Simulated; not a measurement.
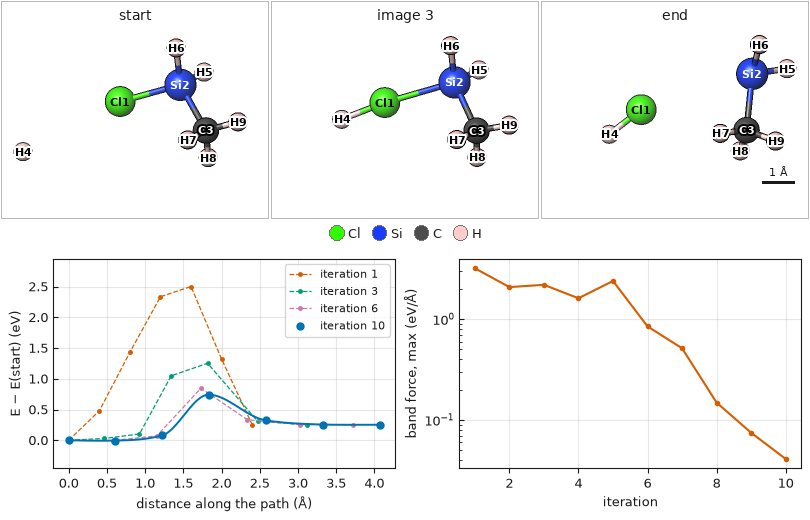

A search for the minimum-energy path of CH$_{6}$ClSi (multiplicity 2), made up of CH5ClSi and H by the nudged elastic band. Images are numbered from 0 (start) to 6 (end). The plot follows the band through its iterations. A ball-and-stick model, seen at a tilt.

Level of theory: UKS PBE0-D4/def2-SVP.

Input file:
```yaml
crystal:
  periodic: [false, false, false]
  atoms:
    - {symbol: Cl, position_ang: [0.791670, -0.047056, 1.653550]}
    - {symbol: Si, position_ang: [-0.322074, -0.855054, 0.117733]}
    - {symbol: C, position_ang: [-0.458083, 0.373903, -1.267852]}
    - {symbol: H, position_ang: [2.740307, 1.947476, 3.806849]}
    - {symbol: H, position_ang: [0.366410, -2.094467, -0.318387]}
    - {symbol: H, position_ang: [-1.653374, -1.198368, 0.674621]}
    - {symbol: H, position_ang: [-0.947109, 1.288692, -0.927025]}
    - {symbol: H, position_ang: [0.529993, 0.633334, -1.653270]}
    - {symbol: H, position_ang: [-1.047840, -0.048459, -2.086219]}
basis:
  gaussian: {orbitals: def2-SVP}
magnetization: {spin_polarized: true, initial_magnetization: 1}
hamiltonian: {xc: pbe0, dispersion: d4}
neb:
  images: 5
  climbing: true
  max_iterations: 40
  initial_path: idpp
  final_atoms:
    - {symbol: Cl, position_ang: [1.531050, 0.939919, 2.263175]}
    - {symbol: Si, position_ang: [-0.587669, -1.276319, -0.031362]}
    - {symbol: C, position_ang: [-0.318007, 0.336775, -0.945797]}
    - {symbol: H, position_ang: [2.189358, 1.967005, 2.651411]}
    - {symbol: H, position_ang: [0.005729, -2.434137, -0.758855]}
    - {symbol: H, position_ang: [-2.033298, -1.537721, 0.221147]}
    - {symbol: H, position_ang: [-0.732676, 1.173429, -0.380566]}
    - {symbol: H, position_ang: [0.747578, 0.522311, -1.092434]}
    - {symbol: H, position_ang: [-0.802164, 0.308741, -1.926719]}
```

Run as
```bash
dft run in.yaml --threads 4 --pin off --events-out ev --progress --plain --max-ram 9574MiB
```

Did the band converge, and can the barrier be trusted?

The run is converged, with reservations. The band converged in 10 iterations. The largest component of the band force went from 3.2 to 0.041 eV/Å. The climbing image converged on the top of the path. The largest force component is 0.27 eV/Å at the start and 0.29 eV/Å at the end; unless such forces sit on atoms held in place, that end is no minimum, and the barrier measured from it can be far off. The first iteration put the highest image at 2.50 eV. The energy climbs by 0.74 eV to image 3 and then falls by 0.49 eV, so the end point sits at +0.25 eV. Image 1 lies below both ends, at 0.00 eV, so an end isn't at the bottom of its valley.

Limits of the set-up: the start holds two separate molecules, 3.5 Å apart at their closest, whose relative position is a soft coordinate.

Time and hardware: the run behind this (9 atoms in its input) took 2.7 min (wall time) on 4 threads of Arm Neoverse N1. The host was shared, and the program was a development build.
